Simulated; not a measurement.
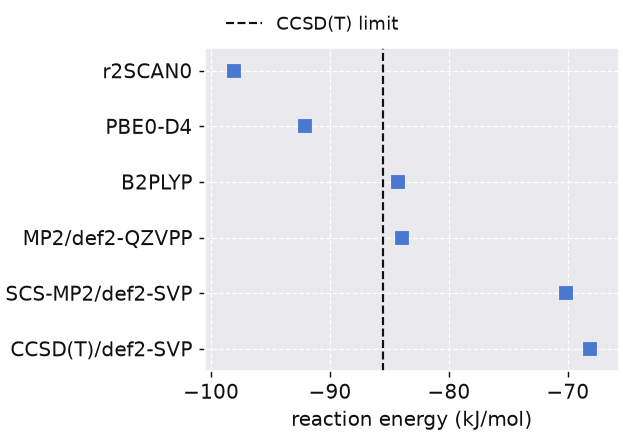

Electronic reaction energy of C₃H₉LiOSi ([Li][O][Si](C)(C)C) + HBr (Br) → LiBr ([Li][Br]) + C₃H₁₀OSi (C[Si](C)(C)O) (SMILES in brackets) at several levels (functionals in def2-TZVPP unless a basis is named), isolated molecules at PBE0-D4 triple-zeta geometries, minima by their frequencies, no zero-point or thermal terms. The line is frozen-core CCSD(T) at the basis limit (MP2 extrapolated from triple and quadruple zeta, plus CCSD(T) less MP2 in a smaller set). B2PLYP holds a correlation term that converges slowly with the basis, so part of the distance to the limit is basis error. No dispersion term is added to r2SCAN0 and B2PLYP. The distance of MP2/def2-QZVPP, SCS-MP2/def2-SVP and CCSD(T)/def2-SVP to the limit includes basis error.

**What range do the values span, the line included?**

From −98.1 kJ/mol (r2SCAN0) to −68.1 kJ/mol (CCSD(T)/def2-SVP).

**Give the values.**

```
           level  kJ/mol  less CCSD(T) limit
         r2SCAN0   −98.1               −12.6
         PBE0-D4   −92.1                −6.6
          B2PLYP   −84.3                 1.2
  MP2/def2-QZVPP   −83.9                 1.6
SCS-MP2/def2-SVP   −70.2                15.3
CCSD(T)/def2-SVP   −68.1                17.4
   CCSD(T) limit   −85.5                 0.0
```

Note: no scalar relativity up to krypton; outer-core shells are correlated without core-valence functions, which makes the correlated values less sure.
